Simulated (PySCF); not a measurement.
Run report: B⁻, atomic calculation

System: B⁻, configuration 1s2 2s2 2p2, multiplicity 3.
Method: unrestricted TPSSh, dyall-av2z, non-relativistic, point nucleus (PySCF).

## The input
```python
from pyscf import gto, scf, dft, mp, cc
import basis_set_exchange as bse
mol = gto.M(atom="B 0 0 0", charge=-1, spin=2, symmetry="D2h",
            basis=gto.basis.parse(bse.get_basis("dyall-av2z", elements=["B"], fmt="nwchem")))
mf = dft.UKS(mol, xc="TPSSH")
mf.irrep_nelec = {'Ag': (2, 2), 'B1u': (1, 0), 'B2u': (1, 0)}
mf.kernel()
```

The script is an equivalent of what the driver set up; the driver started from orbitals of its own, so the log can be shorter than this script's would be, and it computed the properties (radii, ⟨L²⟩, response) afterwards. It held the occupations shell by shell, which the script's counts by irreducible representation don't always enforce.

## Output (extracts)
```
damping factor = 0
level_shift factor = 0
DIIS = <class 'pyscf.scf.diis.CDIIS'>
diis_start_cycle = 1
diis_space = 10
diis_damp = 0
SCF conv_tol = 1e-09
SCF conv_tol_grad = None
number electrons alpha = 4  beta = 2
XC functionals = TPSSH
    V. N. Staroverov, G. E. Scuseria, J. Tao, and J. P. Perdew.,  J. Chem. Phys. 119, 12129 (2003)
cycle= 1 E= -24.6814973503838  delta_E= -0.00337  |g|= 0.00817  |ddm|= 0.136
cycle= 2 E= -24.6815425148989  delta_E= -4.52e-05  |g|= 0.00246  |ddm|= 0.0186
cycle= 3 E= -24.681533093065  delta_E= 9.42e-06  |g|= 0.00352  |ddm|= 0.0124
cycle= 4 E= -24.6815515076731  delta_E= -1.84e-05  |g|= 0.000329  |ddm|= 0.00953
cycle= 5 E= -24.6815517044323  delta_E= -1.97e-07  |g|= 4.87e-05  |ddm|= 0.000889
cycle= 6 E= -24.6815517078185  delta_E= -3.39e-09  |g|= 4.48e-06  |ddm|= 0.000124
cycle= 7 E= -24.6815517078466  delta_E= -2.81e-11  |g|= 2.71e-07  |ddm|= 1.23e-05
converged SCF energy = -24.6815517078466  <S^2> = 2.0047517  2S+1 = 3.0031661
```

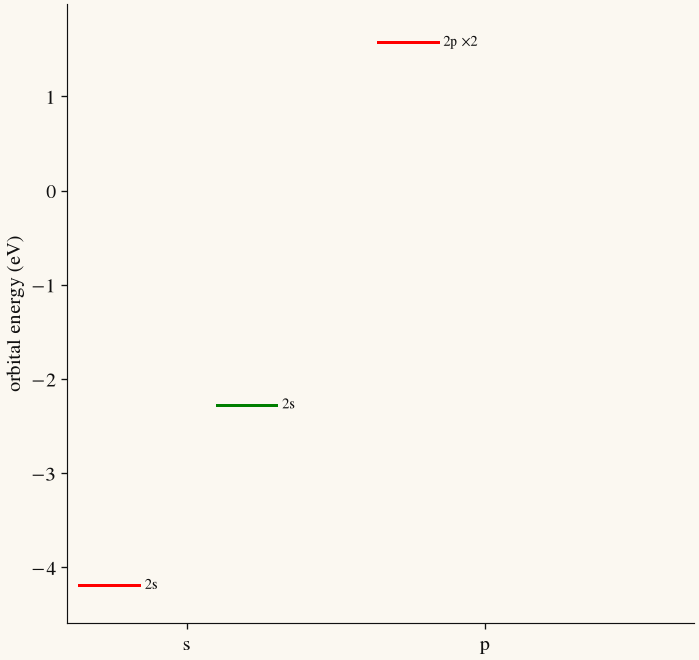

Fig. 1: Orbital energies of the mean field, from the top down to −4.19 eV, by angular momentum, α spin at the left of each column and β at the right; ×n counts the orbitals under one label. The highest filled orbital is 2p α at 1.57 eV, the lowest empty one p α at 2.71 eV. A filled level above zero isn't a property of the atom (see the remarks).

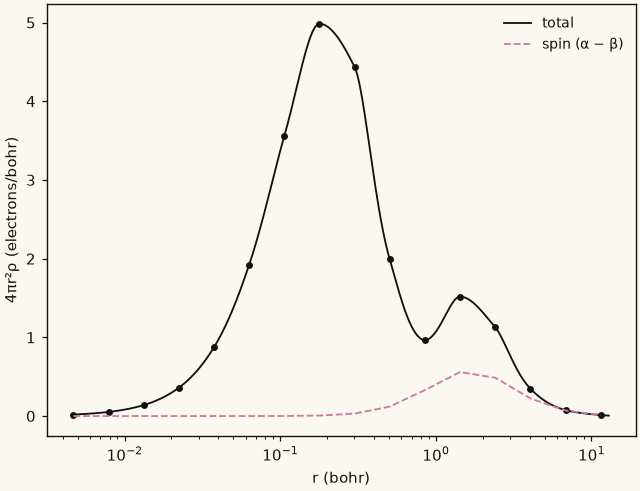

Fig. 2: Spherically averaged radial density 4πr²ρ of the mean field and its spin part; markers are the stored points, which are sparse, and the line is a monotone interpolation between them. The largest stored value is 4.98 electrons/bohr at r = 0.18 bohr. Root-mean-square radii of the shells: 1s 0.381, 2s 2.33, 2p 4.10 bohr. That of 2p is set by the basis, since the level lies above zero.

## Results in brief

```tsv
quantity	value
outcome	converged; a filled orbital lies above zero
total energy	−24.681552 hartree
kinetic energy	24.577266 hartree
⟨S²⟩	2.005
⟨L²⟩	2.01
SCF iterations	7
hardware	1 CPU thread, shared host
CPU time	2.5 s (integrals apart)
```

## Remarks

The highest filled orbital (2p, 1.57 eV) lies above zero. That is common for anions, where the functional's self-interaction leaves the outer electrons unbound; only the finite basis holds them, so such levels depend on it.
